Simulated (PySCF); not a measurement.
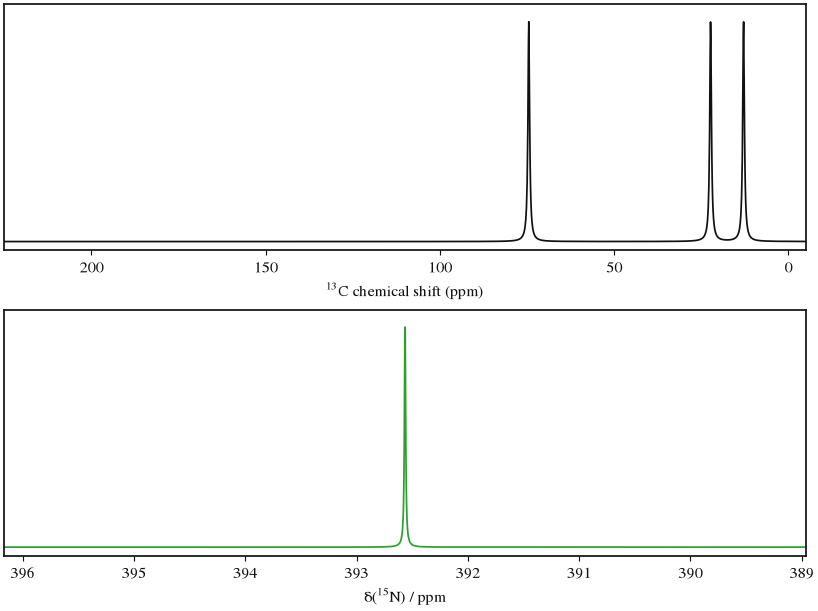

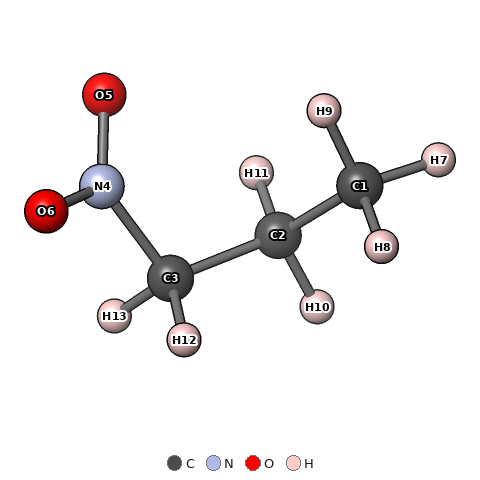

Spectrum and numbered structure of C₃H₇NO₂, SMILES CCC[N+](=O)[O-]. GIAO shifts, PBE0/cc-pVDZ, PySCF, at a PBE0-D3(BJ)/def2-SVP geometry (no frequency check), against TMS for ¹³C and NH₃ for ¹⁵N computed at the same level (¹⁵N: a single molecule, while the usual scales start at liquid NH₃ or nitromethane; multiply bonded nitrogen can come out tens of ppm too deshielded). Gas phase, fully decoupled, line heights follow the number of nuclei, widths are arbitrary (no quadrupolar broadening); values of one conformer, averaged over nuclei that symmetry, rotation about single bonds or inversion at nitrogen exchange, these motions taken as fast; other conformers aren't averaged in.

Which atoms give which ¹³C line?

```
δ (ppm)  nuclei  atoms
   74.5       1     C3
   22.3       1     C2
   12.8       1     C1
```

Where does the ¹⁵N line lie?

At 392.6 ppm (N4).

Run time: the PBE0/cc-pVDZ NMR shielding run behind this (13 atoms in its input) needed 9 s on one thread of AMD EPYC 7B13, with a peak memory of 0.68 GiB. The host was shared with other jobs, which can slow a run.
